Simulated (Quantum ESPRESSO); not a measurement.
# Band gap under strain: 1T-ZnF₂ monolayer

Runs of 1T-ZnF₂ monolayer, by PBE in Quantum ESPRESSO; each point is a run of its own.

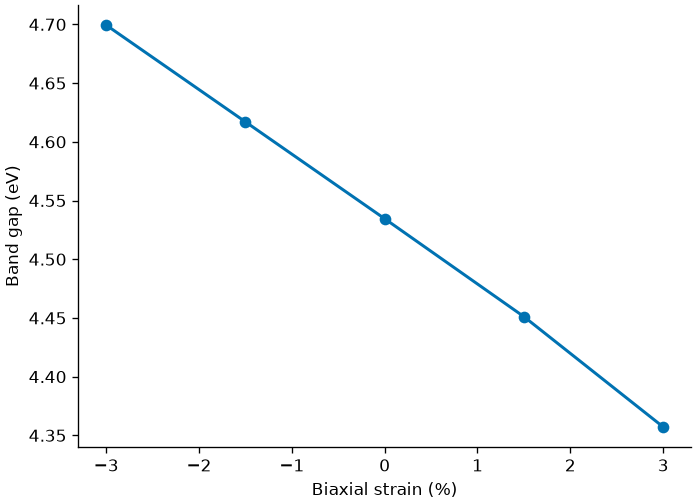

The gap is 4.53 eV in the starting cell, from which the strain counts, 4.70 eV at −3 % and 4.36 eV at +3 %. The gaps are taken between the mesh's k-points, so a finer mesh can make them a little smaller.

Values given without a source come from calculations.

The run (Quantum ESPRESSO, whole script of 5 runs, PBE, ZnF2, k-mesh 18×18×1, cutoff 40 Ry) took 4.7 min on 2 MPI ranks of Arm Neoverse V2, shared host.

[This study's Quantum ESPRESSO runs used version 7.5.]
